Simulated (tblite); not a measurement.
# Geometry relaxation of C₆H₁₅NOSi

System: C₆H₁₅NOSi.
Method: GFN2-xTB geometry optimisation, gas phase (tblite 0.8.0).

It belongs to a series of runs on one base structure; here: H on C replaced by C2H5.

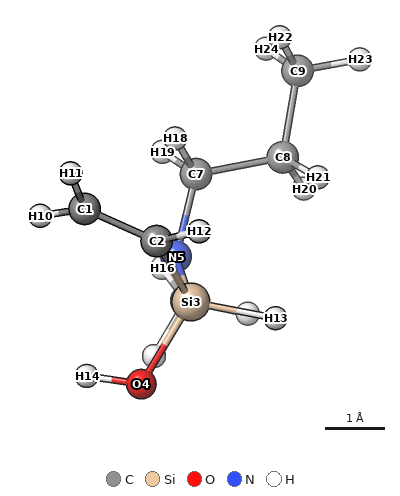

*The starting structure (ball-and-stick view, seen at a tilt; atoms are numbered from 1 in the order of the input).*

Results in brief

| quantity | value |
| --- | --- |
| outcome | converged |
| total energy | −795.8008 eV |
| hardware | 1 CPU thread, shared host |
| wall time | 1.5 s |
| peak memory | 0.18 GiB |

Input
```
{"job": {"kind": "relax", "xc": "GFN2-xTB", "basis": "xTB"}, "charge": 0, "multiplicity": 1}
C      2.866300     1.316700     0.898800
C      1.996700     1.656700    -0.086400
Si     1.162000     0.513200    -1.227000
O      2.238700    -0.279900    -2.189200
N      0.338400    -0.732600    -0.360200
C     -0.199600    -1.902100    -1.083200
C     -0.499100    -0.447700     0.814800
C     -1.892000     0.106700     0.507200
C     -2.672300     0.382700     1.780500
H      3.122200     0.286200     1.112600
H      3.304800     2.083300     1.523400
H      1.757000     2.692700    -0.243200
H      0.159400     1.229200    -2.053600
H      2.811900    -0.894400    -1.686600
H     -1.070400    -1.634600    -1.689600
H     -0.485900    -2.698900    -0.374400
H      0.560700    -2.341200    -1.739000
H      0.017600     0.242500     1.488000
H     -0.600900    -1.365600     1.420100
H     -2.462400    -0.612000    -0.094300
H     -1.825800     1.036000    -0.071200
H     -2.162600     1.131100     2.398100
H     -3.664600     0.784300     1.550400
H     -2.811900    -0.532700     2.370900
```

The first line tells a small driver script what to run in tblite; the rest is the geometry in Å.

Launch command:
```bash
OMP_NUM_THREADS=1 python <driver script> task.json out
```

Output
```
step      E/eV     max force
  0    -795.47211    2.775
  1    -795.58386    2.133
  2    -795.63900    0.563
  3    -795.66569    0.536
  4    -795.70024    0.457
  5    -795.71261    0.335
  6    -795.72796    0.333
  7    -795.73763    0.401
  8    -795.74682    0.231
  9    -795.75308    0.180
 10    -795.75814    0.152
 11    -795.76179    0.180
 12    -795.76480    0.157
 13    -795.76738    0.119
 14    -795.76935    0.087
 15    -795.77060    0.076
 16    -795.77152    0.069
 17    -795.77252    0.099
 18    -795.77375    0.099
 19    -795.77507    0.081
 20    -795.77626    0.091
 21    -795.77736    0.086
 22    -795.77849    0.086
 23    -795.77960    0.080
 24    -795.78049    0.066
 25    -795.78117    0.068
 26    -795.78187    0.076
 27    -795.78285    0.074
 28    -795.78420    0.103
 29    -795.78565    0.101
 30    -795.78681    0.067
 31    -795.78772    0.071
 32    -795.78848    0.058
 33    -795.78921    0.072
 34    -795.78990    0.053
 35    -795.79047    0.049
 36    -795.79097    0.051
 37    -795.79153    0.052
 38    -795.79223    0.059
 39    -795.79299    0.061
 40    -795.79374    0.067
 41    -795.79444    0.069
 42    -795.79508    0.052
 43    -795.79561    0.049
 44    -795.79599    0.035
 45    -795.79624    0.033
 46    -795.79641    0.025
 47    -795.79655    0.024
 48    -795.79667    0.029
 49    -795.79681    0.029
 50    -795.79696    0.030
 51    -795.79714    0.033
 52    -795.79731    0.026
 53    -795.79748    0.030
 54    -795.79761    0.034
 55    -795.79774    0.030
 56    -795.79786    0.020
 57    -795.79796    0.021
 58    -795.79804    0.019
 59    -795.79816    0.026
 60    -795.79831    0.031
 61    -795.79847    0.035
 62    -795.79861    0.030
 63    -795.79873    0.024
 64    -795.79885    0.023
 65    -795.79901    0.028
 66    -795.79920    0.033
 67    -795.79936    0.029
 68    -795.79946    0.023
 69    -795.79955    0.020
 70    -795.79965    0.033
 71    -795.79979    0.037
 72    -795.79993    0.030
 73    -795.80000    0.023
 74    -795.80005    0.016
 75    -795.80009    0.016
 76    -795.80014    0.018
 77    -795.80019    0.020
 78    -795.80025    0.018
 79    -795.80031    0.020
 80    -795.80038    0.023
 81    -795.80046    0.019
 82    -795.80052    0.018
 83    -795.80057    0.014
 84    -795.80061    0.014
 85    -795.80065    0.014
 86    -795.80070    0.017
 87    -795.80074    0.012
 88    -795.80077    0.011
 89    -795.80080    0.010
```

Trajectory as extended XYZ (Å, eV, eV/Å), 9 of the 90 frames kept, from step=0 to step=89
```
24
Properties=species:S:1:pos:R:3:forces:R:3 step=0 energy=-795.47211
C     2.8663    1.3167    0.8988   -1.2030   0.6490  -1.2080
C     1.9967    1.6567   -0.0864    1.6940   0.1500   2.1930
Si    1.1620    0.5132   -1.2270   -1.0290  -1.2760  -1.2050
O     2.2387   -0.2799   -2.1892    0.3020  -0.3520   0.6640
N     0.3384   -0.7326   -0.3602   -1.0250  -0.9490   0.7430
C    -0.1996   -1.9021   -1.0832    0.4160   0.1150   0.2370
C    -0.4991   -0.4477    0.8148    0.4110  -0.1140  -0.0270
C    -1.8920    0.1067    0.5072   -0.2350  -0.0270  -0.1970
C    -2.6723    0.3827    1.7805   -0.2670   0.1340   0.4080
H     3.1222    0.2862    1.1126   -0.0550   0.2480  -0.0810
H     3.3048    2.0833    1.5234    0.0740  -0.1870   0.0070
H     1.7570    2.6927   -0.2432    0.1590   0.2930   0.1940
H     0.1594    1.2292   -2.0536    0.4890  -0.0340  -0.1700
H     2.8119   -0.8944   -1.6866   -0.5070   0.5860  -0.6670
H    -1.0704   -1.6346   -1.6896    0.0820  -0.0790   0.0390
H    -0.4859   -2.6989   -0.3744    0.0530   0.4410  -0.1210
H     0.5607   -2.3412   -1.7390   -0.0870   0.3750   0.0660
H     0.0176    0.2425    1.4880    0.1630   0.2500  -0.3530
H    -0.6009   -1.3656    1.4201   -0.0700  -0.0170  -0.3570
H    -2.4624   -0.6120   -0.0943    0.1780   0.0630   0.0480
H    -1.8258    1.0360   -0.0712    0.2000  -0.1730   0.0570
H    -2.1626    1.1311    2.3981   -0.0330  -0.2510  -0.0920
H    -3.6646    0.7843    1.5504    0.1720  -0.1230  -0.0200
H    -2.8119   -0.5327    2.3709    0.1180   0.2790  -0.1570
24
Properties=species:S:1:pos:R:3:forces:R:3 step=11 energy=-795.76179
C     2.8423    1.3330    0.9101   -0.1250   0.0680  -0.1110
C     1.9636    1.6711   -0.0218    0.0130  -0.0690  -0.0290
Si    1.1045    0.4709   -1.2013    0.0100  -0.0490  -0.0430
O     2.1762   -0.2813   -2.1752    0.0330   0.0180  -0.0420
N     0.2814   -0.7716   -0.3271   -0.0020   0.0180   0.0660
C    -0.2079   -1.9124   -1.0678    0.0300   0.0080  -0.0300
C    -0.5095   -0.4612    0.8358   -0.0380   0.0650   0.0570
C    -1.8967    0.1022    0.5170   -0.0180   0.0110  -0.0050
C    -2.6817    0.3903    1.7887   -0.0060   0.0140   0.0020
H     3.0955    0.3021    1.1067   -0.0320   0.0470   0.0330
H     3.3395    2.0725    1.5191    0.0650  -0.0350   0.0520
H     1.7712    2.7261   -0.1905   -0.0200  -0.1070   0.1000
H     0.2988    1.2069   -2.1786    0.0520   0.0130  -0.0460
H     2.8186   -0.8678   -1.7830    0.0200   0.0160  -0.0430
H    -1.0772   -1.6705   -1.6860   -0.0370  -0.0230  -0.0190
H    -0.4870   -2.7118   -0.3791    0.0520  -0.0030   0.0160
H     0.5825   -2.2643   -1.7233    0.0080  -0.0640  -0.0740
H     0.0490    0.2744    1.4161   -0.0110   0.0200   0.0940
H    -0.6295   -1.3692    1.4412    0.0640   0.0080  -0.0100
H    -2.4458   -0.6173   -0.0938   -0.0070   0.0250   0.0120
H    -1.7685    1.0156   -0.0685   -0.0390  -0.0080   0.0170
H    -2.1583    1.1196    2.4019    0.0120   0.0200   0.0130
H    -3.6678    0.7822    1.5539   -0.0170   0.0120  -0.0120
H    -2.8049   -0.5195    2.3724   -0.0060  -0.0050   0.0030
24
Properties=species:S:1:pos:R:3:forces:R:3 step=22 energy=-795.77849
C     2.8231    1.3165    0.9150    0.0190  -0.0050   0.0430
C     1.9403    1.6463   -0.0136   -0.0050  -0.0080  -0.0270
Si    1.1156    0.4571   -1.2258    0.0150   0.0490  -0.0130
O     2.1929   -0.2757   -2.2088   -0.0130  -0.0110   0.0300
N     0.2794   -0.7602   -0.3309   -0.0050   0.0240  -0.0510
C    -0.1978   -1.9144   -1.0609   -0.0090  -0.0030  -0.0150
C    -0.5092   -0.4468    0.8382    0.0310  -0.0030  -0.0100
C    -1.9013    0.1095    0.5288   -0.0210   0.0050  -0.0020
C    -2.6889    0.4017    1.7980   -0.0110   0.0000   0.0350
H     3.0816    0.2867    1.1190   -0.0030   0.0710  -0.0490
H     3.3277    2.0543    1.5255   -0.0580  -0.0610   0.0140
H     1.7191    2.6977   -0.1551    0.0250  -0.0340   0.0200
H     0.3609    1.2081   -2.2353    0.0030  -0.0280   0.0230
H     2.8582   -0.8542   -1.8445    0.0040   0.0190  -0.0040
H    -1.0866   -1.6959   -1.6608   -0.0550  -0.0140   0.0260
H    -0.4382   -2.7190   -0.3632    0.0310  -0.0150  -0.0070
H     0.5774   -2.2526   -1.7439    0.0260  -0.0120   0.0140
H     0.0402    0.2887    1.4284    0.0440   0.0140  -0.0010
H    -0.6086   -1.3618    1.4353   -0.0240   0.0100   0.0320
H    -2.4498   -0.6119   -0.0773   -0.0340  -0.0140  -0.0250
H    -1.7871    1.0239   -0.0553    0.0160   0.0160  -0.0330
H    -2.1683    1.1313    2.4138    0.0190   0.0160  -0.0020
H    -3.6734    0.7958    1.5570    0.0040   0.0050  -0.0100
H    -2.8192   -0.5054    2.3834    0.0000  -0.0230   0.0120
24
Properties=species:S:1:pos:R:3:forces:R:3 step=33 energy=-795.78921
C     2.7983    1.2892    0.9273   -0.0050  -0.0100   0.0090
C     1.9361    1.6319   -0.0158   -0.0300  -0.0190  -0.0020
Si    1.1301    0.4549   -1.2540   -0.0250  -0.0030   0.0090
O     2.2057   -0.2867   -2.2319   -0.0210   0.0040   0.0260
N     0.2646   -0.7433   -0.3581    0.0030  -0.0170  -0.0550
C    -0.1934   -1.9260   -1.0540    0.0000  -0.0080  -0.0060
C    -0.5074   -0.4242    0.8221    0.0620  -0.0200  -0.0310
C    -1.9081    0.1245    0.5313    0.0270  -0.0100  -0.0130
C    -2.6851    0.4170    1.8075    0.0000   0.0020   0.0080
H     3.0985    0.2637    1.0786   -0.0150  -0.0020   0.0000
H     3.2418    2.0074    1.6025    0.0110  -0.0080  -0.0170
H     1.6827    2.6802   -0.1120   -0.0140  -0.0110   0.0110
H     0.3816    1.2022   -2.2700    0.0110  -0.0090   0.0180
H     2.9115   -0.8198   -1.8751   -0.0170   0.0150   0.0240
H    -1.1286   -1.7640   -1.6026    0.0160   0.0070   0.0490
H    -0.3495   -2.7372   -0.3376    0.0220   0.0120  -0.0270
H     0.5621   -2.2297   -1.7754   -0.0130   0.0050   0.0160
H     0.0600    0.3119    1.3951   -0.0310   0.0470   0.0080
H    -0.5960   -1.3326    1.4315   -0.0140  -0.0020   0.0000
H    -2.4638   -0.6022   -0.0632    0.0020  -0.0100  -0.0240
H    -1.8048    1.0351   -0.0614    0.0020   0.0160  -0.0110
H    -2.1601    1.1444    2.4215    0.0200   0.0210  -0.0030
H    -3.6686    0.8127    1.5674   -0.0160   0.0270   0.0060
H    -2.8194   -0.4894    2.3934    0.0240  -0.0260   0.0020
24
Properties=species:S:1:pos:R:3:forces:R:3 step=44 energy=-795.79599
C     2.7705    1.2579    0.9345   -0.0140   0.0050  -0.0220
C     1.9042    1.6152    0.0001    0.0060   0.0090  -0.0070
Si    1.1205    0.4575   -1.2694   -0.0070  -0.0070   0.0150
O     2.2058   -0.2905   -2.2305    0.0120   0.0270   0.0180
N     0.2638   -0.7422   -0.3730   -0.0070  -0.0140  -0.0120
C    -0.1850   -1.9405   -1.0443    0.0000  -0.0130  -0.0110
C    -0.5044   -0.4069    0.8031    0.0120  -0.0030  -0.0100
C    -1.9080    0.1360    0.5126    0.0280  -0.0110   0.0030
C    -2.6633    0.4293    1.8028    0.0090   0.0000  -0.0200
H     3.0852    0.2330    1.0558   -0.0070  -0.0050  -0.0030
H     3.2034    1.9626    1.6300    0.0060  -0.0040  -0.0020
H     1.6312    2.6609   -0.0640    0.0000  -0.0010   0.0090
H     0.3801    1.2093   -2.2860    0.0060  -0.0060   0.0060
H     2.9261   -0.7822   -1.8446   -0.0040  -0.0080  -0.0060
H    -1.1598   -1.8115   -1.5278    0.0140  -0.0240   0.0220
H    -0.2587   -2.7633   -0.3273   -0.0040   0.0270  -0.0050
H     0.5354   -2.2089   -1.8129   -0.0040   0.0150  -0.0050
H     0.0548    0.3501    1.3578   -0.0030  -0.0190   0.0150
H    -0.5852   -1.3041    1.4305   -0.0170   0.0160  -0.0070
H    -2.4666   -0.5928   -0.0783   -0.0010   0.0180   0.0210
H    -1.8087    1.0470   -0.0823   -0.0110  -0.0220   0.0120
H    -2.1201    1.1540    2.4058   -0.0090   0.0050  -0.0120
H    -3.6506    0.8296    1.5854   -0.0020   0.0060   0.0090
H    -2.7825   -0.4799    2.3891   -0.0020   0.0080  -0.0080
24
Properties=species:S:1:pos:R:3:forces:R:3 step=56 energy=-795.79786
C     2.7587    1.2485    0.9322    0.0110  -0.0020   0.0050
C     1.8874    1.6185    0.0079    0.0010   0.0000  -0.0050
Si    1.1165    0.4613   -1.2696    0.0030   0.0170  -0.0020
O     2.2240   -0.2641   -2.2222   -0.0150  -0.0110   0.0040
N     0.2603   -0.7435   -0.3805    0.0130   0.0100   0.0040
C    -0.1801   -1.9496   -1.0422    0.0160   0.0090   0.0040
C    -0.5052   -0.4081    0.7971   -0.0020  -0.0090   0.0010
C    -1.9060    0.1398    0.5080   -0.0050   0.0010   0.0080
C    -2.6547    0.4416    1.7994   -0.0040   0.0000   0.0020
H     3.0705    0.2201    1.0352    0.0020   0.0160   0.0050
H     3.1988    1.9415    1.6355   -0.0060  -0.0110  -0.0080
H     1.6118    2.6640   -0.0421   -0.0020  -0.0040   0.0010
H     0.3807    1.2088   -2.2915   -0.0020   0.0010  -0.0010
H     2.9266   -0.7813   -1.8368   -0.0060   0.0020   0.0020
H    -1.1730   -1.8455   -1.4919   -0.0010  -0.0060   0.0040
H    -0.2107   -2.7733   -0.3240   -0.0030  -0.0100   0.0000
H     0.5217   -2.1972   -1.8338    0.0070   0.0020  -0.0140
H     0.0562    0.3428    1.3578    0.0010  -0.0100  -0.0040
H    -0.5940   -1.3055    1.4218    0.0010  -0.0140  -0.0010
H    -2.4701   -0.5909   -0.0744   -0.0080   0.0120   0.0010
H    -1.8086    1.0468   -0.0920    0.0060  -0.0060  -0.0030
H    -2.1086    1.1692    2.3964   -0.0040  -0.0030  -0.0120
H    -3.6436    0.8418    1.5877    0.0060  -0.0020  -0.0020
H    -2.7702   -0.4660    2.3887   -0.0090   0.0150   0.0100
24
Properties=species:S:1:pos:R:3:forces:R:3 step=67 energy=-795.79936
C     2.7555    1.2460    0.9292   -0.0030   0.0010   0.0050
C     1.8783    1.6236    0.0135   -0.0090  -0.0120  -0.0020
Si    1.1074    0.4696   -1.2673   -0.0080   0.0010  -0.0070
O     2.2159   -0.2576   -2.2178   -0.0010  -0.0030   0.0100
N     0.2615   -0.7461   -0.3822   -0.0080   0.0200   0.0020
C    -0.1646   -1.9566   -1.0453    0.0170   0.0170   0.0120
C    -0.5099   -0.4267    0.7964    0.0020   0.0000   0.0040
C    -1.9058    0.1364    0.5090    0.0070   0.0080  -0.0040
C    -2.6509    0.4608    1.7967   -0.0010   0.0020  -0.0010
H     3.0690    0.2174    1.0200    0.0110   0.0030   0.0050
H     3.1965    1.9316    1.6381    0.0040   0.0040   0.0030
H     1.5988    2.6686   -0.0230   -0.0040  -0.0070  -0.0090
H     0.3737    1.2147   -2.2928   -0.0050   0.0010   0.0150
H     2.9092   -0.7802   -1.8229    0.0040  -0.0010  -0.0130
H    -1.1738   -1.8737   -1.4609   -0.0030  -0.0130  -0.0050
H    -0.1499   -2.7867   -0.3339   -0.0120  -0.0260  -0.0060
H     0.5186   -2.1779   -1.8605    0.0040   0.0080  -0.0110
H     0.0529    0.3122    1.3716   -0.0030  -0.0030   0.0020
H    -0.6043   -1.3346    1.4047   -0.0100  -0.0010   0.0050
H    -2.4842   -0.5855   -0.0706    0.0140  -0.0030   0.0030
H    -1.7944    1.0397   -0.0937    0.0020   0.0020  -0.0220
H    -2.1020    1.1981    2.3784    0.0030  -0.0050   0.0060
H    -3.6378    0.8613    1.5775   -0.0040   0.0040  -0.0010
H    -2.7716   -0.4345    2.4029    0.0040   0.0040   0.0080
24
Properties=species:S:1:pos:R:3:forces:R:3 step=78 energy=-795.80025
C     2.7568    1.2476    0.9302   -0.0100   0.0020   0.0030
C     1.8731    1.6206    0.0188    0.0010  -0.0010   0.0030
Si    1.1005    0.4694   -1.2616   -0.0040  -0.0080   0.0030
O     2.2056   -0.2562   -2.2171    0.0000   0.0060  -0.0030
N     0.2603   -0.7509   -0.3778   -0.0150   0.0000  -0.0060
C    -0.1556   -1.9608   -1.0483    0.0060  -0.0090  -0.0040
C    -0.5141   -0.4378    0.8005   -0.0040  -0.0010   0.0000
C    -1.9042    0.1370    0.5085    0.0020   0.0000  -0.0040
C    -2.6483    0.4763    1.7935    0.0010  -0.0030  -0.0050
H     3.0776    0.2214    1.0198    0.0060  -0.0060  -0.0010
H     3.1968    1.9349    1.6378    0.0060   0.0140   0.0050
H     1.5875    2.6638   -0.0178    0.0010   0.0010   0.0060
H     0.3619    1.2204   -2.2794   -0.0010  -0.0070   0.0070
H     2.9006   -0.7803   -1.8272    0.0010   0.0020  -0.0090
H    -1.1716   -1.8939   -1.4517    0.0100   0.0110   0.0110
H    -0.1174   -2.8026   -0.3509   -0.0060  -0.0020   0.0060
H     0.5212   -2.1575   -1.8750   -0.0010  -0.0080  -0.0130
H     0.0511    0.2912    1.3860   -0.0020   0.0000  -0.0020
H    -0.6204   -1.3507    1.3992    0.0030   0.0000   0.0050
H    -2.4850   -0.5862   -0.0668   -0.0050   0.0010   0.0060
H    -1.7847    1.0331   -0.1037    0.0020   0.0050   0.0030
H    -2.0973    1.2163    2.3699    0.0040  -0.0030  -0.0070
H    -3.6346    0.8773    1.5718    0.0020   0.0070  -0.0060
H    -2.7716   -0.4128    2.4084    0.0040  -0.0020   0.0020
24
Properties=species:S:1:pos:R:3:forces:R:3 step=89 energy=-795.80080
C     2.7583    1.2513    0.9371    0.0060  -0.0010   0.0040
C     1.8676    1.6171    0.0297    0.0070   0.0020  -0.0040
Si    1.0972    0.4663   -1.2535    0.0050   0.0010   0.0020
O     2.1992   -0.2460   -2.2220   -0.0010   0.0030  -0.0070
N     0.2618   -0.7608   -0.3753   -0.0070   0.0000  -0.0060
C    -0.1508   -1.9695   -1.0499   -0.0040  -0.0060   0.0010
C    -0.5177   -0.4477    0.7998    0.0000  -0.0010   0.0030
C    -1.9035    0.1355    0.5045   -0.0020   0.0010   0.0000
C    -2.6432    0.4881    1.7883    0.0010  -0.0010  -0.0010
H     3.0904    0.2281    1.0249   -0.0030   0.0050   0.0000
H     3.1964    1.9439    1.6417   -0.0040  -0.0040  -0.0030
H     1.5758    2.6589   -0.0041   -0.0070  -0.0040   0.0030
H     0.3482    1.2179   -2.2628    0.0020   0.0040  -0.0010
H     2.8990   -0.7749   -1.8476   -0.0040   0.0050   0.0040
H    -1.1722   -1.9059   -1.4388   -0.0020   0.0040   0.0020
H    -0.0981   -2.8165   -0.3597   -0.0050   0.0000   0.0090
H     0.5156   -2.1557   -1.8877    0.0010   0.0010   0.0030
H     0.0472    0.2790    1.3882    0.0050  -0.0010   0.0030
H    -0.6297   -1.3600    1.3979    0.0010  -0.0070  -0.0010
H    -2.4927   -0.5848   -0.0658    0.0050  -0.0040  -0.0030
H    -1.7775    1.0286   -0.1106    0.0030  -0.0020  -0.0060
H    -2.0853    1.2280    2.3583   -0.0030  -0.0010  -0.0040
H    -3.6269    0.8947    1.5643    0.0070   0.0030   0.0040
H    -2.7709   -0.3959    2.4098   -0.0020   0.0020  -0.0020
```

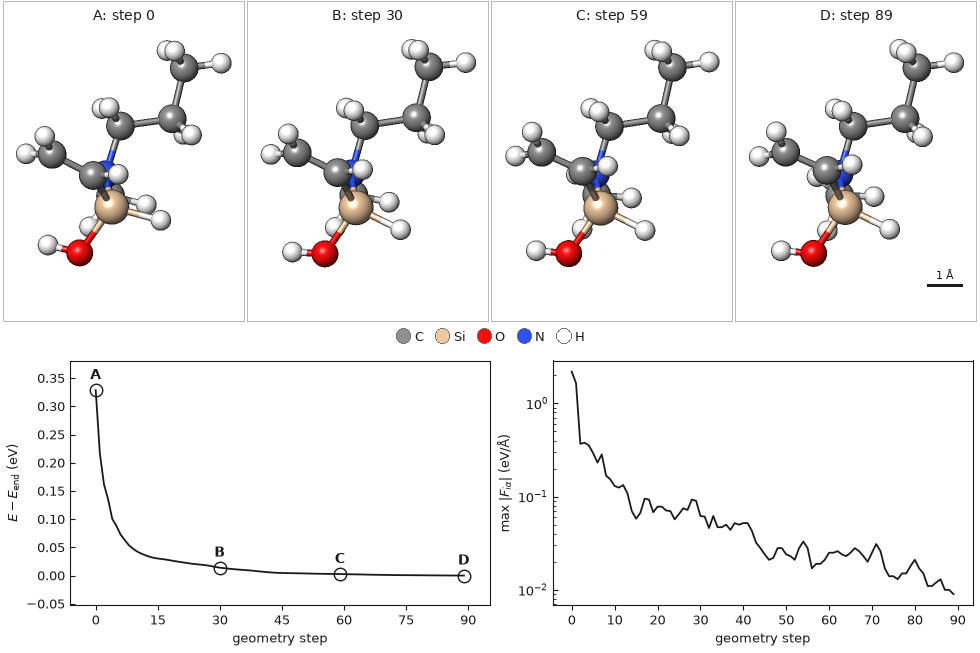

*Frames of the relaxation (ball-and-stick view, seen at a tilt) above the curves, on which the letters mark them (steps are counted from 0).*

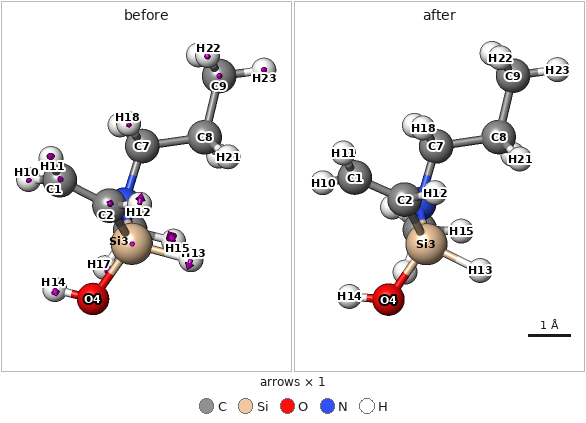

*Before (left) and after (right) the relaxation, at one scale (ball-and-stick view, seen at a tilt). The pink arrows give the displacements, at true length.*

The energy falls by 0.329 eV in 89 geometry steps. The largest force component goes from 2.2 to 0.009 eV/Å. The atom that moves furthest after the best rigid fit is H16 (0.41 Å). By element the largest moves are H 0.41 Å, C 0.18 Å, Si 0.08 Å, N 0.08 Å, O 0.06 Å. Among the contacts that change: C2–Si3 1.818 → 1.888 Å, C1–C2 1.357 → 1.323 Å, N5–C6 1.476 → 1.444 Å, N5–C7 1.471 → 1.444 Å. Among the angles that change: O4–Si3–H13 110.4° → 99.2°, N5–Si3–H13 107.8° → 117.9°, Si3–O4–H14 112.6° → 120.3°. (Atoms are counted from 1 in the order of the input.)

Hardware: one thread of Arm Neoverse N1. The machine was shared with other jobs.
